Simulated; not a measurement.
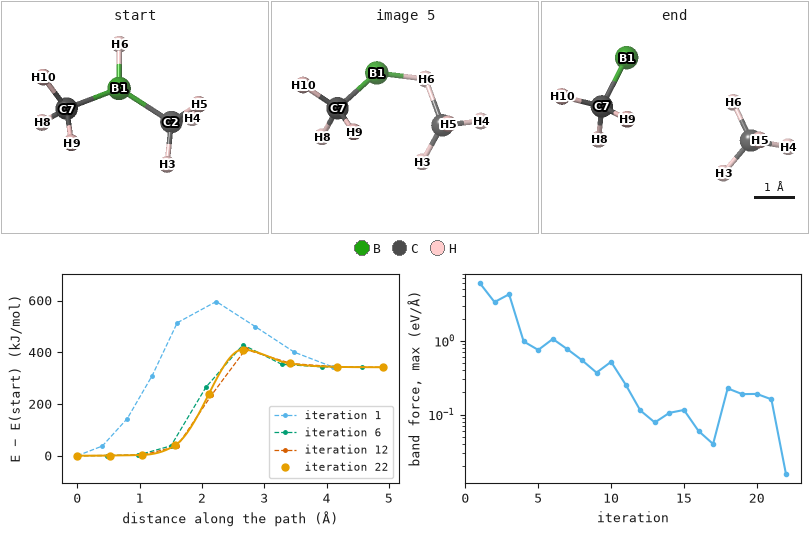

A search for the minimum-energy path of C2H7B by the nudged elastic band. Images are numbered from 0 (start) to 8 (end). The plot follows the band through its iterations. The picture is a ball-and-stick view, seen at a tilt.

Theory: RKS PBE0/def2-SVP. Settings: 7 movable images; climbing image; force threshold 0.05 eV/Å; iteration limit 60; spring constant 0.1 eV/Å²; starting path through a guess of the saddle point.

> Judge this run.

The run is converged, with reservations. The band converged in 22 iterations. The largest component of the band force went from 6 to 0.016 eV/Å. The climbing image converged on the top of the path. Its curvatures weren't checked. The spring constant is far from the usual few eV/Å², which spoils the spacing or the steps. The first iteration put the highest image at 596.2 kJ/mol. Forward barrier 410.1 kJ/mol, backward barrier 68.1 kJ/mol, with image 5 at the top; the reaction energy is +342.1 kJ/mol.

Timing: the PBE0/def2-SVP path search behind this (10 atoms in its input) took 2.9 min of wall time on one thread of Intel Xeon 6975P-C (Granite Rapids), with a peak memory of 0.17 GiB. The host was shared with other jobs. The program was a development build.
